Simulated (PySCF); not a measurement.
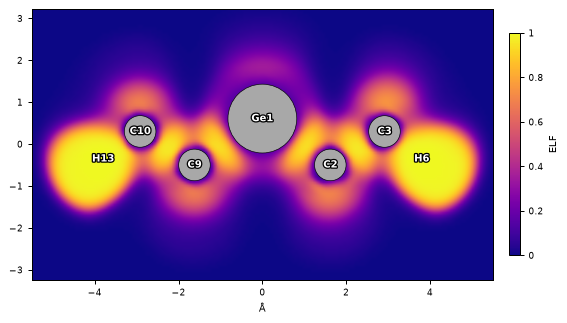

Figure. C₄H₁₂Ge (SMILES [H][Ge]([H])([CH2]C)[CH2]C). ELF on the plane of atoms Ge1, C9 and C10. Grey discs cover the atomic cores.

Geometry: PBE0-D3(BJ)/def2-SVP.

Computed with CAM-B3LYP/def2-SVPD, SCF density, gas phase in PySCF.

```xyz
17

Ge   -0.4165   -0.0087   -0.2888
C    -0.4505   -0.0393    1.6732
C    -1.8460    0.1021    2.2680
H     0.2104    0.7688    2.0295
H     0.0176   -0.9841    1.9966
H    -1.8254    0.0825    3.3697
H    -2.3213    1.0485    1.9653
H    -2.5108   -0.7124    1.9397
C     1.4227   -0.0435   -0.9724
C     1.5191   -0.0364   -2.4926
H     1.9143   -0.9375   -0.5533
H     1.9502    0.8252   -0.5436
H     2.5659   -0.0448   -2.8366
H     1.0235   -0.9154   -2.9349
H     1.0411    0.8568   -2.9257
H    -1.1310    1.2679   -0.7954
H    -1.1918   -1.2304   -0.8385
```

Question: What does the map show?

Answer:
- Atoms in the plane: Ge, C and H.
- C–C (1.52 Å): the ELF peaks at about 0.95 between the atoms; a covalent bond.
- C–Ge (1.96 Å): the ELF peaks at about 0.95 in the valence shell of C, 0.7 Å from its nucleus, and is about 0.75 at the midpoint.
- C–H (1.10 Å): the ELF climbs to about 1 towards the hydrogen, as it does in any bond to H; an ordinary covalent bond to hydrogen.

Cost: the TDDFT CAM-B3LYP/def2-SVPD run behind this (17 atoms in its input) took 68 s (wall time) on one thread of Arm Neoverse V2, with a peak memory of 1 GiB. The host was shared with other jobs.
